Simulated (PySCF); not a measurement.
**C3H8O2S2Si: density, localisation and related maps**

```yaml
atoms:
  - { symbol: C, position_ang: [-2.2851, 0.9037, 0.7627] }
  - { symbol: S, position_ang: [-2.4034, -0.2832, -0.6064] }
  - { symbol: C, position_ang: [-0.9894, -1.3206, -0.1949] }
  - { symbol: O, position_ang: [0.1898, -0.5639, -0.3976] }
  - { symbol: C, position_ang: [1.3665, -1.1509, -0.1522] }
  - { symbol: S, position_ang: [1.5266, -2.6765, 0.3800] }
  - { symbol: O, position_ang: [2.3774, -0.3648, -0.3796] }
  - { symbol: Si, position_ang: [2.2719, 1.2107, -0.9163] }
  - { symbol: H, position_ang: [-3.0921, 1.6160, 0.6311] }
  - { symbol: H, position_ang: [-2.3998, 0.3780, 1.7062] }
  - { symbol: H, position_ang: [-1.3272, 1.4119, 0.7114] }
  - { symbol: H, position_ang: [-1.0499, -1.6557, 0.8463] }
  - { symbol: H, position_ang: [-1.0080, -2.1907, -0.8575] }
  - { symbol: H, position_ang: [1.5669, 1.9847, 0.1027] }
  - { symbol: H, position_ang: [3.6954, 1.4791, -1.0010] }
  - { symbol: H, position_ang: [1.5529, 1.2309, -2.1837] }
```

Geometry: GFN2-xTB.

Computed with PBE0/pcSseg-1, SCF density, gas phase, non-relativistic (PySCF 2.14.0).

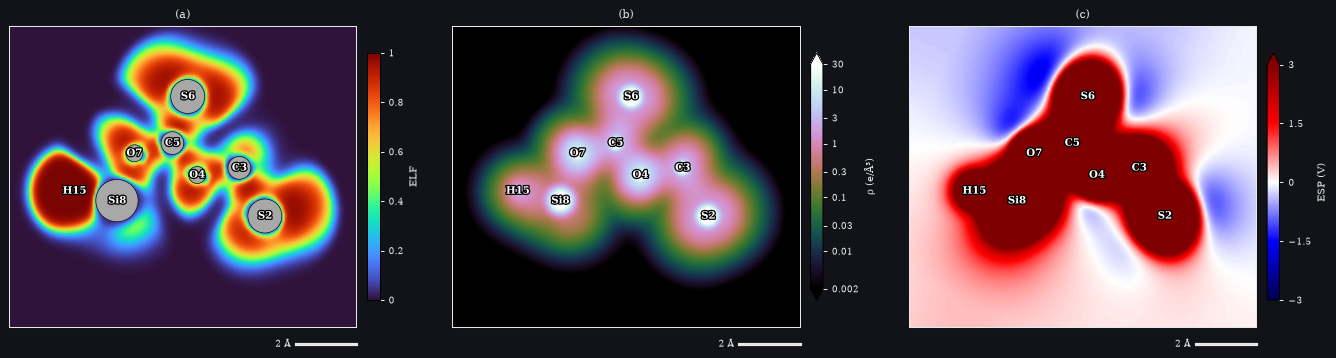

Figure 1. (a) ELF; (b) electron density; (c) electrostatic potential on the plane of atoms O4, C5 and S6. Grey discs cover the atomic cores in the ELF map.

**What do the fields say about this system?**

The plane passes through S, C, O, Si and H nuclei. C–O (1.30 Å): ρ is about 2.6 e/Å³ halfway; the ELF peaks at about 0.90 between the atoms, as expected for a short, strongly polar bond. C–S (1.62 Å): ρ is about 1.6 e/Å³ halfway; the ELF peaks at about 0.90 between the atoms, as expected for a covalent bond. Si–O (1.67 Å): the density is about 1 e/Å³ at the midpoint; the ELF peaks at about 0.90 between the atoms, as expected for a polar covalent bond. C–O (1.42 Å): ρ is about 2 e/Å³ halfway, with its minimum of 1.7 e/Å³ about 0.5 Å from C; the ELF peaks at about 0.90 between the atoms: a polar covalent bond. C–S (1.80 Å): ρ is about 1.3 e/Å³ halfway; the ELF peaks at about 0.95 between the atoms; a shared electron pair. The ELF also peaks beside S2, O4, O7 and S6, away from the bonds: lone-pair regions. In this plane, outside the dense part of the molecule, the potential is most negative (−1.6 V) near S6.

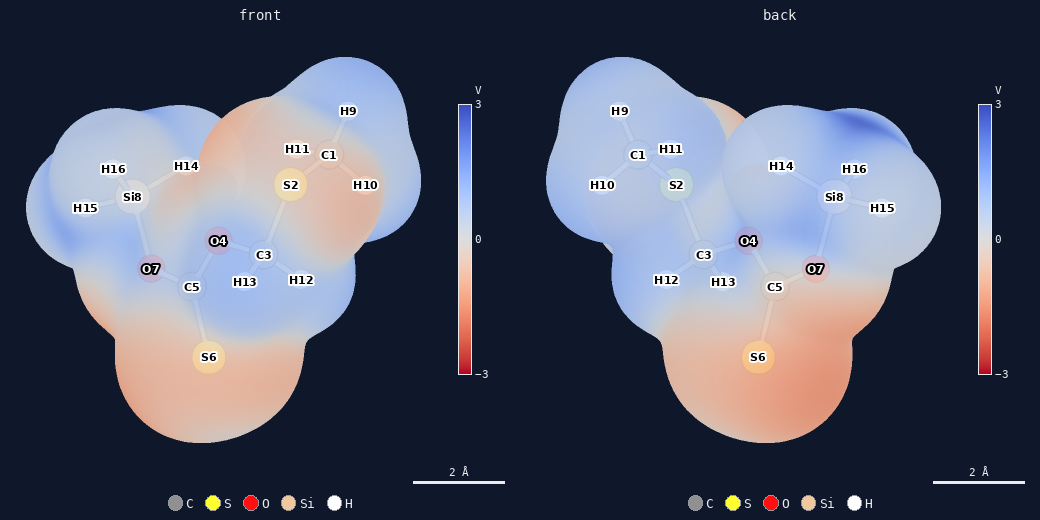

Figure 2. The molecular electrostatic potential painted on the density surface at 0.002 e/bohr³, seen from the front and from behind; red is negative and blue positive.

**Which sites attract a positive test charge, and which a negative one?**

A positive charge is drawn to the negative regions and a negative charge to the positive ones. The most negative region (about −1.4 V) lies over S6, the most positive (about +2.2 V) over Si8.

The PBE0/pcSseg-1 NMR shielding run behind this (16 atoms in its input) needed 78 s (wall time) on one thread of Arm Neoverse N1, with a peak memory of 0.92 GiB. The host was shared with other jobs, which can slow a run.
